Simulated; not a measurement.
# Relaxation around a B vacancy in BAs

A B vacancy in BAs, a crystal with space group F4̄3m: charge state −3, in a supercell of 35 atoms. The atoms were relaxed with r²SCAN.

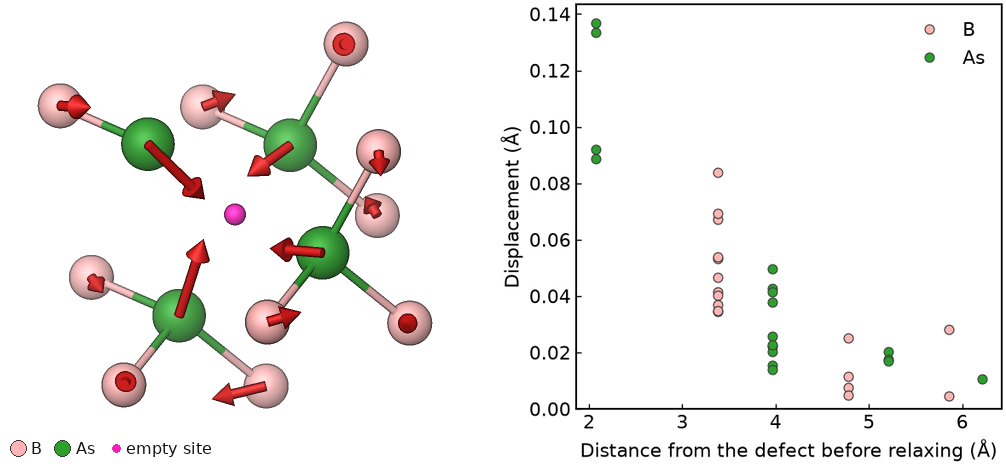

Left: the surroundings of the defect before relaxing, with arrows 11 times as long as the displacements. Right: how far each atom moves.

The nearest neighbours of the empty site are four As. Their distance from it shrinks from 2.07 to 1.96 Å on average. The largest displacement is 0.14 Å; beyond 3.4 Å, half the shortest distance between a defect and its periodic image, no atom moves by more than 0.07 Å.

The run (relaxation of atoms, r2SCAN, B17As18, 35 atoms, charge -3, k-mesh 1×1×1, cutoff 500 eV) took 50 s on 4 threads of Arm Neoverse V1, shared host.
